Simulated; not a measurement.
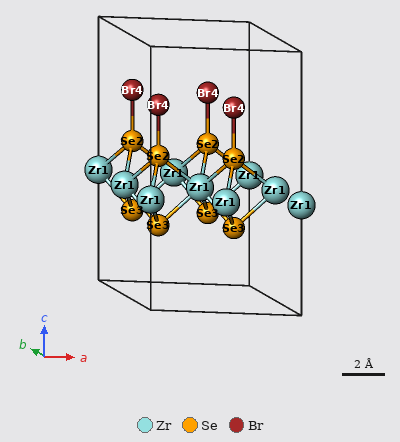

*The structure as given in the input (ball-and-stick view of the 2 × 2 repeat of the cell, with the vacuum cut short, seen slightly off an axis; atoms are numbered from 1 in the order of the input). An atom can appear more than once, as a periodic image.*

**Run report: ZrSe$_{2}$Br, single-point calculation**

ZrSe$_{2}$Br (slab, 4 atoms in the cell), computed with DFT PBE+D3(BJ), scalar-relativistic, plane waves, PAW, PAW set soft_1, spin-polarised.

Figures and captions count atoms from 1; the log counts them from 0 in places.

## The input
```yaml
crystal:
  lattice:
    - [3.6643111555, 0.0, 0.0]
    - [-1.8321555777, 3.1733865481, 0.0]
    - [0.0, 0.0, 20.6858893648]
  atoms:
    - { symbol: Zr, position: [0.0, 0.0, 0.2752090849] }
    - { symbol: Se, position: [0.3333333333, 0.6666666667, 0.3570496407] }
    - { symbol: Se, position: [0.3333333333, 0.6666666667, 0.1933685291] }
    - { symbol: Br, position: [0.3333333333, 0.6666666667, 0.4779049714], spin: 1.0 }
basis:
  ecutwfc: 420
kpoints:
  mp_grid: { grid: [9, 9, 1] }
hamiltonian:
  xc: pbe
  pseudopotentials: { kind: paw, paw: { folder: soft_1 } }
  dispersion: d3bj
scf:
  occupations: { method: gaussian, width: 0.05 }
output:
  forces: true
  eigenvalues: true
  populations: true
magnetization:
  spin_polarized: true
efield:
  axis: 3
  dipole_correction: true
  ramp_width: 0.04
```

Launched with:
```bash
dft run input.yaml --threads 1 --pin off --max-ram 3072MiB --backend cpu --events-out ev --progress --plain --runs-dir out
```

## Output
```
Engine: dft, aarch64-unknown-linux-gnu
Pseudopotentials: kind: paw
Pseudopotential: Zr, paw, valence charge 12, recommended cutoff 420 eV (normal), [file]
Pseudopotential: Se, paw, valence charge 16, recommended cutoff 420 eV (normal), [file]
Pseudopotential: Br, paw, valence charge 7, recommended cutoff 420 eV (normal), [file]
Functional definition: PBE
  parameter kappa = 0.804
  parameter beta = 0.06672455060314922
  exchange = pbe_x(kappa = kappa, mu = beta*pi^2/3)
  correlation = pbe_c(beta = beta)
Crystal: 4 atoms, lattice volume = 240.541 Å³
Basis set: ecut = 420 eV, 4665 PW (Γ), exchange–correlation on 50×50×288 points (8 copies of the dense FFT grid, shifted against one another)
Bands: 32, of which v1, the nominal top of the filled ones, is band 26 counted from 1 (25 counted from 0)
Symmetry: 6 space group operations
k-points: 12 of 81 (time reversal used)
Non-local potential: Zr, projectors of the file, l = 0: 3, l = 1: 2, l = 2: 2, l = 3: 1
Non-local potential: Se, projectors of the file, l = 0: 2, l = 1: 2, l = 2: 3, l = 3: 1
Non-local potential: Br, projectors of the file, l = 0: 2, l = 1: 2, l = 2: 2
PAW form: soft (Blöchl's): semilocal exchange-correlation on the pseudo side does not see the compensation charge
PAW one-centre angular grid: Zr, 590 points (default); XC on 64 Gauss nodes
PAW one-centre angular grid: Se, 590 points (default); XC on 64 Gauss nodes
PAW one-centre angular grid: Br, 110 points (default); XC on 64 Gauss nodes
Initial density: superposition of atomic densities (neutral atoms: chi_scale 0, normalization atom)
Starting moments: Σ|m| = 1 μB on 1 of 4 sites
Initial wavefunctions: pseudopotential atomic-orbital guess
Functional: x = pbe(κ = 0.804, μ = 0.2195149727645171), c = pbe(β = 0.06672455060314922)
SCF iter   1: F=—  HF=-17909.566443 eV  |F-HF|=—  |Δ(HF+E_count)|=         —  Δρ=1.25e-2 (↑1.24e-2 ↓1.25e-2)  dr2=2.28e0  dr2_m=1.05e-1  M=0.335 μB ∫|m|=0.348 μB  β_m=0.45  ethr=3.10e-3  p=-0.000 e·Å  D=-2.75e-6 V/Å  ΔV_dip=0.00 eV  dr2_dipole=2.81e-1  V_vac-E_F(+/−)=6.36/6.36 eV  ⟨swp⟩=7.7  Hψ=3532  notcnv=0  defer=2
Mixer restart at iter 1: flushing history
efield: sawtooth ramp at fractional position 0.8156 (placed from the atoms, in the widest stretch of the axis that holds none; the zero of the levels goes with the place), width 0.0400; the density the first Hamiltonian is built on has a dipole p = -0.000 e·Å; the dipole correction subtracts the counter field D = -2.75e-6 V/Å, which shifts the + side's vacuum level by +0.00 eV against the − side's; the planar-averaged density in the ramp window peaks in size at 4.8e-6 e/Å³
preconditioner: auto → LDOS  [metal: Δε(μ)=0.028 eV  Ē_g=8.644 eV  σ=0.050 eV  W_gap=0.29  n_scr=42 (ndim 8)  ℏωp=11.5 eV  f_vac=0.553  D(μ)=7.41/eV (n_scr^D=68)]
spin=Collinear: LDOS preconditioning applied to the charge; magnetization (m = ρ↑ − ρ↓) channel mixes plain (no charge-response kernel on spin).
SCF iter   2: F=—  HF=-17909.414595 eV  |F-HF|=—  |Δ(HF+E_count)|=   1.52e-1  Δρ=8.58e-3 (↑8.49e-3 ↓8.58e-3)  dr2=9.31e-1  dr2_m=4.83e-2  M=0.292 μB ∫|m|=0.303 μB  β_m=0.52  ethr=3.10e-3  p=-0.008 e·Å  D=-5.84e-3 V/Å  ΔV_dip=0.12 eV  dr2_dipole=1.32e-1  V_vac-E_F(+/−)=6.27/6.15 eV  ⟨swp⟩=2.0  Hψ=1085  notcnv=0  defer=24
density mixer auto → msr1: a metal under ldos (density of states about μ 1.17 of a free-electron gas's, 42 screened modes)
SCF iter   3: F=—  HF=-17909.355358 eV  |F-HF|=—  |Δ(HF+E_count)|=   5.92e-2  Δρ=2.90e-3 (↑2.83e-3 ↓2.90e-3)  dr2=2.74e-1  dr2_m=1.00e-3  M=0.381 μB ∫|m|=0.387 μB  β_m=0.62  ethr=1.83e-3  p=-0.023 e·Å  D=-1.71e-2 V/Å  ΔV_dip=0.35 eV  dr2_dipole=7.88e-2  V_vac-E_F(+/−)=6.03/5.68 eV  ⟨swp⟩=2.0  Hψ=1094  notcnv=0  defer=24
SCF iter   4: F=—  HF=-17909.350912 eV  |F-HF|=—  |Δ(HF+E_count)|=   4.45e-3  Δρ=2.15e-3 (↑1.98e-3 ↓2.15e-3)  dr2=1.71e-1  dr2_m=1.96e-3  M=0.477 μB ∫|m|=0.484 μB  β_m=0.78  ethr=5.36e-4  p=-0.027 e·Å  D=-2.05e-2 V/Å  ΔV_dip=0.43 eV  dr2_dipole=5.79e-2  V_vac-E_F(+/−)=5.90/5.48 eV  ⟨swp⟩=2.0  Hψ=1008  notcnv=0  defer=24
SCF iter   5: F=—  HF=-17909.340119 eV  |F-HF|=—  |Δ(HF+E_count)|=         —  Δρ=9.62e-4 (↑6.87e-4 ↓9.62e-4)  dr2=3.19e-2  dr2_m=3.28e-4  M=0.594 μB ∫|m|=0.607 μB  β_m=0.78  ethr=3.34e-4  p=-0.025 e·Å  D=-1.85e-2 V/Å  ΔV_dip=0.38 eV  dr2_dipole=1.41e-2  V_vac-E_F(+/−)=5.60/5.21 eV  ⟨swp⟩=2.0  Hψ=963  notcnv=0  defer=24
SCF iter   6: F=—  HF=-17909.339144 eV  |F-HF|=—  |Δ(HF+E_count)|=   9.75e-4  Δρ=4.56e-4 (↑2.75e-4 ↓4.56e-4)  dr2=9.62e-3  dr2_m=4.71e-5  M=0.632 μB ∫|m|=0.647 μB  β_m=0.73  ethr=6.26e-5  p=-0.018 e·Å  D=-1.37e-2 V/Å  ΔV_dip=0.28 eV  dr2_dipole=4.64e-3  V_vac-E_F(+/−)=5.51/5.23 eV  ⟨swp⟩=1.3  Hψ=781  notcnv=0  defer=24
SCF iter   7: F=—  HF=-17909.338500 eV  |F-HF|=—  |Δ(HF+E_count)|=   6.44e-4  Δρ=1.29e-4 (↑1.18e-4 ↓1.29e-4)  dr2=7.10e-4  dr2_m=9.91e-6  M=0.658 μB ∫|m|=0.676 μB  β_m=0.72  ethr=1.89e-5  p=-0.010 e·Å  D=-7.63e-3 V/Å  ΔV_dip=0.16 eV  dr2_dipole=1.66e-4  V_vac-E_F(+/−)=5.44/5.29 eV  ⟨swp⟩=1.8  Hψ=841  notcnv=0  defer=24
SCF iter   8: F=—  HF=-17909.338428 eV  |F-HF|=—  |Δ(HF+E_count)|=   7.18e-5  Δρ=7.13e-5 (↑6.47e-5 ↓7.13e-5)  dr2=5.89e-5  dr2_m=3.50e-6  M=0.659 μB ∫|m|=0.676 μB  β_m=0.78  ethr=1.39e-6  p=-0.008 e·Å  D=-6.18e-3 V/Å  ΔV_dip=0.13 eV  dr2_dipole=7.74e-6  V_vac-E_F(+/−)=5.45/5.33 eV  ⟨swp⟩=2.0  Hψ=1133  notcnv=0  defer=24
SCF iter   9: F=—  HF=-17909.338453 eV  |F-HF|=—  |Δ(HF+E_count)|=   2.55e-5  Δρ=2.69e-5 (↑2.48e-5 ↓2.69e-5)  dr2=3.43e-6  dr2_m=9.08e-7  M=0.655 μB ∫|m|=0.672 μB  β_m=0.79  ethr=1.15e-7  p=-0.007 e·Å  D=-5.59e-3 V/Å  ΔV_dip=0.12 eV  dr2_dipole=1.38e-8  V_vac-E_F(+/−)=5.46/5.35 eV  ⟨swp⟩=2.0  Hψ=1067  notcnv=0  defer=24
SCF iter  10: F=—  HF=-17909.338457 eV  |F-HF|=—  |Δ(HF+E_count)|=   3.90e-6  Δρ=1.41e-5 (↑1.41e-5 ↓1.39e-5)  dr2=7.73e-7  dr2_m=3.85e-7  M=0.654 μB ∫|m|=0.671 μB  β_m=0.87  ethr=6.72e-9  p=-0.008 e·Å  D=-5.68e-3 V/Å  ΔV_dip=0.12 eV  dr2_dipole=2.14e-7  V_vac-E_F(+/−)=5.47/5.35 eV  ⟨swp⟩=2.5  Hψ=1379  notcnv=0  defer=24
SCF iter  11: F=—  HF=-17909.338459 eV  |F-HF|=—  |Δ(HF+E_count)|=   1.69e-6  Δρ=9.11e-6 (↑9.11e-6 ↓6.53e-6)  dr2=3.32e-7  dr2_m=1.22e-7  M=0.653 μB ∫|m|=0.670 μB  β_m=0.91  ethr=1.52e-9  p=-0.007 e·Å  D=-5.63e-3 V/Å  ΔV_dip=0.12 eV  dr2_dipole=1.04e-7  V_vac-E_F(+/−)=5.47/5.35 eV  ⟨swp⟩=2.0  Hψ=1388  notcnv=0  defer=24
SCF iter  12: F=—  HF=-17909.338460 eV  |F-HF|=—  |Δ(HF+E_count)|=   5.00e-7  Δρ=4.61e-6 (↑4.61e-6 ↓3.53e-6)  dr2=8.65e-8  dr2_m=2.80e-8  M=0.652 μB ∫|m|=0.669 μB  β_m=0.86  ethr=6.51e-10  p=-0.008 e·Å  D=-5.65e-3 V/Å  ΔV_dip=0.12 eV  dr2_dipole=1.47e-8  V_vac-E_F(+/−)=5.47/5.35 eV  ⟨swp⟩=2.0  Hψ=1365  notcnv=0  defer=24
SCF iter  13: F=—  HF=-17909.338460 eV  |F-HF|=—  |Δ(HF+E_count)|=   1.60e-7  Δρ=1.24e-6 (↑1.24e-6 ↓1.06e-6)  dr2=2.65e-8  dr2_m=8.72e-10  M=0.652 μB ∫|m|=0.669 μB  β_m=0.79  ethr=1.70e-10  p=-0.008 e·Å  D=-5.67e-3 V/Å  ΔV_dip=0.12 eV  dr2_dipole=3.08e-10  V_vac-E_F(+/−)=5.47/5.35 eV  ⟨swp⟩=2.5  Hψ=1404  notcnv=0  defer=24
SCF iter  14: F=—  HF=-17909.338460 eV  |F-HF|=—  |Δ(HF+E_count)|=   9.77e-9  Δρ=3.71e-7 (↑3.58e-7 ↓3.71e-7)  dr2=1.24e-9  dr2_m=1.53e-10  M=0.652 μB ∫|m|=0.668 μB  β_m=0.82  ethr=5.20e-11  p=-0.008 e·Å  D=-5.67e-3 V/Å  ΔV_dip=0.12 eV  dr2_dipole=2.08e-11  V_vac-E_F(+/−)=5.47/5.35 eV  ⟨swp⟩=2.2  Hψ=1057  notcnv=0  defer=24
SCF iter  15: F=-17909.338460 eV  HF=-17909.338460 eV  |F-HF|=4.07e-10  |Δ(HF+E_count)|=   2.43e-9  Δρ=1.43e-7 (↑1.43e-7 ↓1.42e-7)  dr2=2.60e-10  dr2_m=2.35e-11  M=0.652 μB ∫|m|=0.668 μB  ethr=2.42e-12  p=-0.008 e·Å  D=-5.67e-3 V/Å  ΔV_dip=0.12 eV  dr2_dipole=3.69e-11  V_vac-E_F(+/−)=5.47/5.35 eV  ⟨swp⟩=9.4  Hψ=2608  notcnv=0
SCF 1 converged in 15 iterations: F = -17909.338460 eV  dr2 = 2.60e-10
  greatest PAW one-centre occupation: 1.000 electrons in one spin orbital (limit 2), on the Se atom at site 1 (counted from 0), in its partial waves of l = 2
```

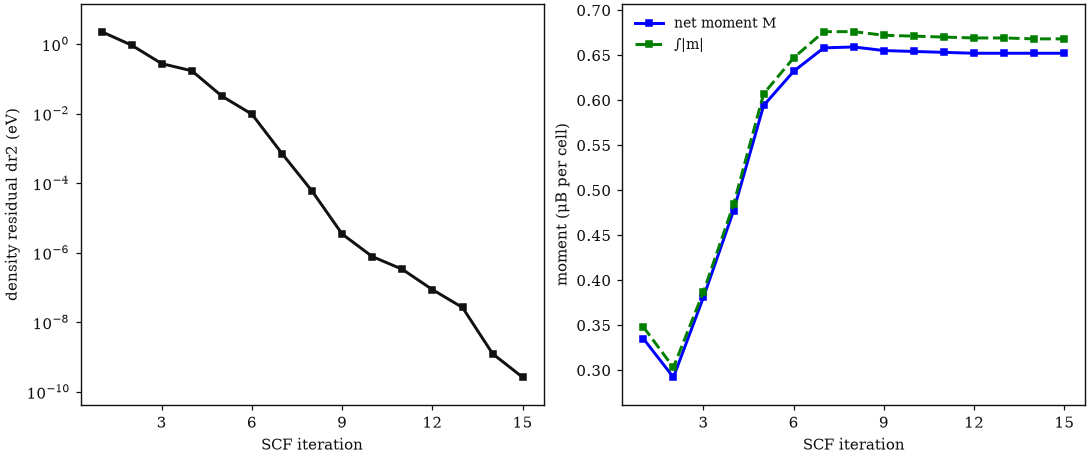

*Convergence of the self-consistent field: density residual dr2 and magnetic moment against the SCF iteration.*

The residual falls at every step. The net moment goes from 0.3 to 0.7 μB per cell.

```
SCF converged after 15 iterations
Magnetization: 0.6518 μB (25.8259 up, 25.1741 down)
Absolute magnetization: 0.6652 μB (∫|ρ↑−ρ↓|, with the PAW one-centre terms)
Spin contamination: 0.0035 ħ² per cell (⟨S²⟩ above its minimum at these occupations)
Per-site moments (μB) at R_I (Å): [(0.18034518587873133, 1.1176989592982036), (0.03173012422569344, 1.031250000002688), (0.09133872253733714, 1.1176989592982036), (0.06886413830111336, 1.031250000002688)]
Free energy (F): -17909.338460 eV
Harris-Foulkes:  -17909.338460 eV  (|F-HF|=4.07e-10)
Internal energy: -17909.334837 eV  (E = F + TS)
E sigma→0 (E₀):  -17909.336648 eV
Entropy (-TS):   -0.003623 eV (-0.906 meV/atom)
Fermi energy:    0.194645 eV
Dipole field:    D = -0.005663 V/Å  (p = -0.007528 e·Å, saw-weighted, corrected)
Work function:   Φ+ = 5.4669 eV   Φ− = 5.3498 eV
Levels:          The Fermi level and band energies are counted from a zero that moves with the ramp; work functions are not
--- Per-component energies (eV) ---
  E_band       = -1332.056447
  E_kinetic    = 668.752894
  E_local      = -37150.731056  (includes V_loc(G=0)·N_el)
  E_nonlocal   = -582.656591
  E_hartree    = 18340.595607
  E_xc         = -521.360552
  E_vxc        = -471.872095  (∫ρ·V_xc dr)
  E_paw        = -9538.098701  (= ΣΔE_a)
  E_vpaw       = -476.546013  (= ΣTr[D̂ρ^β])
  E_aug_tail   = -0.000762  (compensation charges beyond the density's cutoff)
  E_efield     = 0.000021  (sawtooth field / dipole correction)
  E_vefield    = -0.194760  (∫n·V_field dr)
  E_ewald      = 10875.329783
  E_disp       = -1.165481  (pairwise vdW)
  E_smearing   = -0.003623  (= −TS)
  E_closure    = -0.000000  (closes the sum)
  Σ components = -17909.338460   (vs F -17909.338460, Δ=0.00e0)
--- Forces (eV/Å), atoms counted from 1 ---
  atom   1  Zr     0.00000000    -0.00000000     0.32218766
  atom   2  Se     0.00000000    -0.00000000     0.01147521
  atom   3  Se     0.00000000    -0.00000000     0.37077403
  atom   4  Br     0.00000000    -0.00000000    -0.70445156
  max |Σ_I F_I| component: 1.47e-5 eV/Å
--- Band table (eV; the first three rows and the last of 24) ---
  k-point 0 ↑: bands = ["-49.1032", "-48.2166", "-48.1672", "-48.1672", "-48.0100", "-48.0100", "-46.9286", "-46.9259", "-46.9259", "-46.9040", "-46.9040", "-27.1701", "-27.0838", "-27.0838", "-15.0163", "-13.3271", "-12.4332", "-5.5368", "-2.9726", "-2.1516", "-2.1516", "-1.1224", "-1.1224", "-0.1517", "-0.1517", "-0.0502", "1.7817", "2.8419", "2.8419", "3.0476", "3.0476", "3.7482"]
  k-point 1 ↑: bands = ["-49.1013", "-48.2165", "-48.1672", "-48.1669", "-48.0099", "-48.0099", "-46.9285", "-46.9259", "-46.9258", "-46.9040", "-46.9039", "-27.1628", "-27.1145", "-27.0904", "-14.9600", "-13.2379", "-12.3927", "-5.4317", "-2.9293", "-2.6079", "-2.1222", "-1.5217", "-1.2576", "-0.5190", "-0.2353", "0.0356", "1.4307", "2.8363", "2.8571", "2.9832", "3.2417", "4.4286"]
  k-point 2 ↑: bands = ["-49.0967", "-48.2164", "-48.1672", "-48.1664", "-48.0097", "-48.0096", "-46.9284", "-46.9260", "-46.9256", "-46.9039", "-46.9036", "-27.1914", "-27.1440", "-27.1071", "-14.8141", "-13.0066", "-12.2806", "-5.1813", "-3.5506", "-2.8450", "-2.2486", "-2.1882", "-1.4083", "-1.2918", "-0.4044", "0.0241", "0.7798", "2.7531", "2.9330", "3.2617", "3.7792", "5.5460"]
  k-point 11 ↓: bands = ["-48.9540", "-48.2057", "-48.1591", "-48.1562", "-48.0058", "-48.0050", "-46.9073", "-46.9058", "-46.9040", "-46.8979", "-46.8979", "-27.1340", "-27.0848", "-26.9169", "-14.3601", "-12.3842", "-11.7968", "-4.5172", "-4.2992", "-3.9868", "-3.2272", "-2.5630", "-2.0548", "-1.9838", "-1.6952", "0.4980", "1.1108", "2.5348", "3.9688", "4.3529", "4.9573", "6.5348"]
--- Löwdin populations: 4 sites ---
  site symbol       q [e]    m [muB]
     0     Zr     11.4872     0.3473
     1     Se     16.0008     0.0405
     2     Se     16.2285     0.1418
     3     Br      7.1004     0.1062
  spilling = 0.003591 (of n_electrons = 51.000000)
```

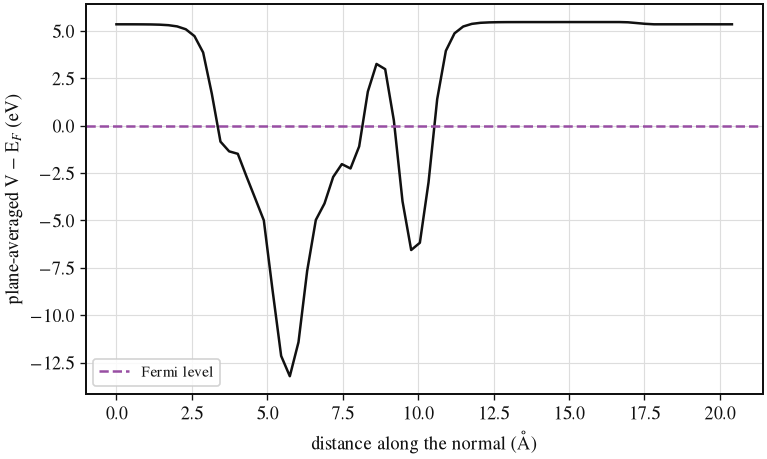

*Plane average of the electrostatic potential energy of an electron across the cell, from the Fermi level.*

The vacuum level lies 5.47 eV above the Fermi level on the upper side and 5.35 eV on the lower.

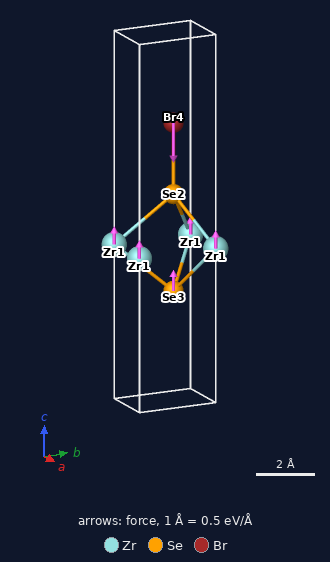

*Forces on the atoms as pink arrows (ball-and-stick view of the cell of the calculation, with the vacuum cut short, seen slightly off an axis; atoms are numbered from 1 in the order of the input); the smallest are left out.*

The largest act on Br4 (0.70 eV/Å); Se3 (0.37 eV/Å); Zr1 (0.32 eV/Å). The geometry is not a stationary point of this energy.

## Summary

| quantity | value |
| --- | --- |
| outcome | converged |
| electrons treated | 51 |
| free energy | −17909.3385 eV |
| work function, top face | 5.47 eV |
| work function, bottom face | 5.35 eV |
| Fermi energy | 0.195 eV |
| gap on the k-point mesh | none (metallic) |
| net moment of the cell | 0.65 μB |
| integrated absolute moment | 0.67 μB |
| work function (upper face) | 5.47 eV |
| largest force (length of the vector) | 0.704 eV/Å |
| hardware | 1 thread of Arm Neoverse V1, 24 GiB of memory available, shared host |
| wall time | 31 s |
| peak memory | 0.5 GiB |

## Notes

The program warns: the state was not tested for a lower one.
